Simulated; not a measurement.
# C$_{2}$H$_{10}$AsBO: what the fields show

```xyz
15

C    -1.1188   -0.3818    1.6287
B    -0.1369   -0.8466    0.4897
C     1.4218   -0.8092    0.6633
O    -0.6128   -1.3002   -0.7083
As    0.0248    1.9453   -1.7017
H    -1.1093    0.7142    1.6681
H    -0.7921   -0.7217    2.6152
H    -2.1584   -0.6922    1.4862
H     1.9607   -0.9742   -0.2713
H     1.7550    0.1348    1.1045
H     1.7273   -1.5923    1.3678
H    -1.5727   -1.3212   -0.7423
H     0.3410    3.1923   -2.5164
H     1.1895    1.1754   -2.2991
H    -0.9413    1.4264   -2.7546
```

Geometry: PBE0-D4/def2-TZVP; at this geometry the atoms fall into two loosely joined parts.

Method: RKS PBE0-D4/def2-TZVPP.

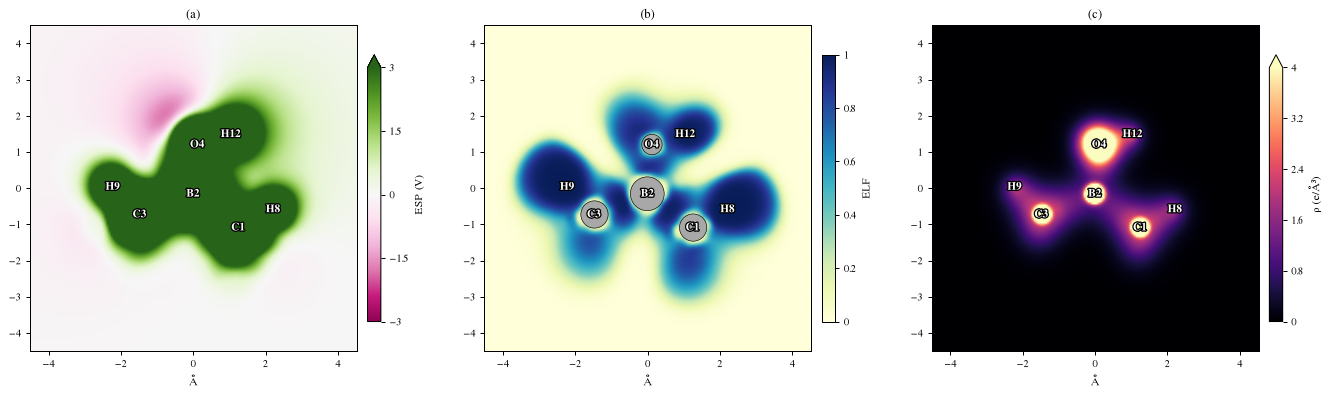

Figure 1. (a) electrostatic potential; (b) electron localisation function; (c) total electron density on the plane of atoms B2, O4 and H12. Grey discs cover the atomic cores in the ELF map.

What do the fields say about this system?

The section cuts through C, B, O and H sites. B–O (1.37 Å): ρ is about 2.1 e/Å³ halfway; the ELF peaks at about 0.90 between the atoms (a polar covalent bond). C–B (1.57 Å): the density is about 1.4 e/Å³ at the midpoint; the ELF peaks at about 0.95 between the atoms; a shared electron pair. O–H (0.96 Å): the density is about 3.8 e/Å³ at the midpoint; the ELF climbs to about 1 towards the hydrogen, as it does in any bond to H: a covalent bond by its length. C–H (1.09 Å): ρ at the midpoint is about 1.9 e/Å³; the ELF climbs to about 1 towards the hydrogen: an ordinary covalent bond to hydrogen. The ELF also peaks beside O4, away from the bonds: lone-pair regions. In this plane, outside the dense part of the molecule, the potential is most negative (−1.8 V) near O4.

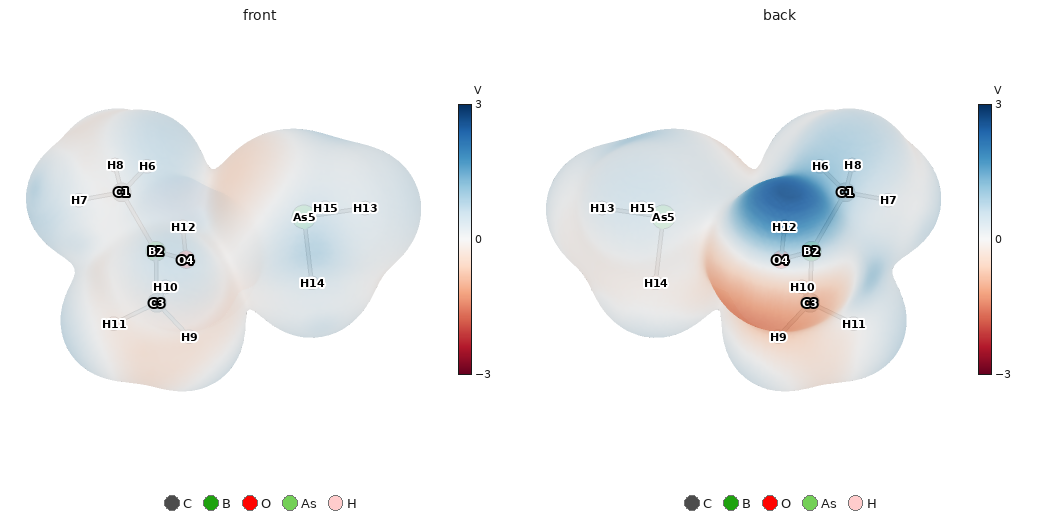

Figure 2. The molecular electrostatic potential painted on the density surface at 0.002 e/bohr³, seen from the front and from behind; red is negative and blue positive.

Describe the electrostatic potential map.

The most negative region (about −1.4 V) lies over O4, the most positive (about +2.5 V) over H12. O4 is a likely acceptor of a hydrogen bond.

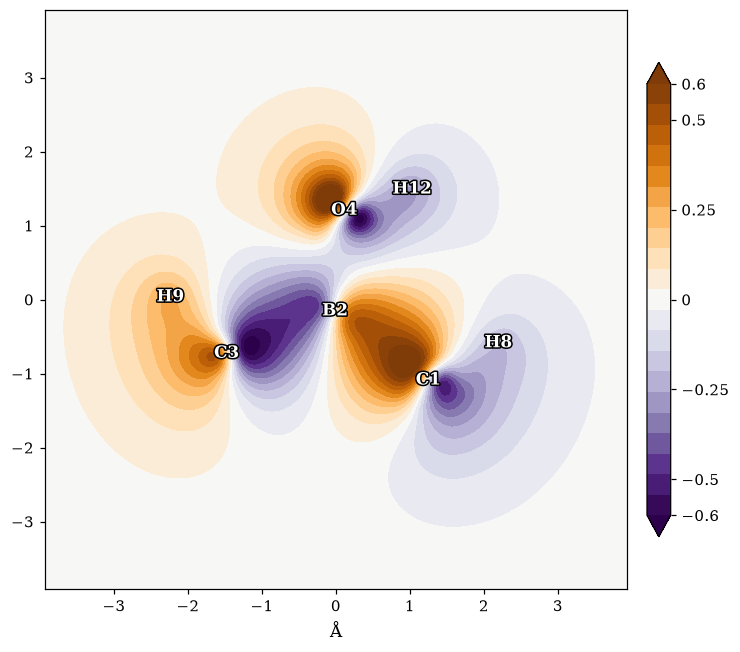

Figure 3. The HOMO−1 on the plane of atoms B2, O4 and H12 (values in Å⁻³ᐟ²; the overall sign is arbitrary).

What is the character of this orbital?

Its weight (Hirshfeld) is mainly on C1 (about 25 %), C3 (about 20 %), B2 (about 20 %) and O4 (about 15 %). Its energy is −8.41 eV.

Time and hardware: the PBE0-D4/def2-TZVPP single point behind this (15 atoms in its input) needed 6 s of wall time on 4 threads of Arm Neoverse V1. The command was `dft run in.yaml --threads 4 --pin off --events-out ev --progress --plain --max-ram 11315MiB`. The host was shared with other jobs. The program was a development build.
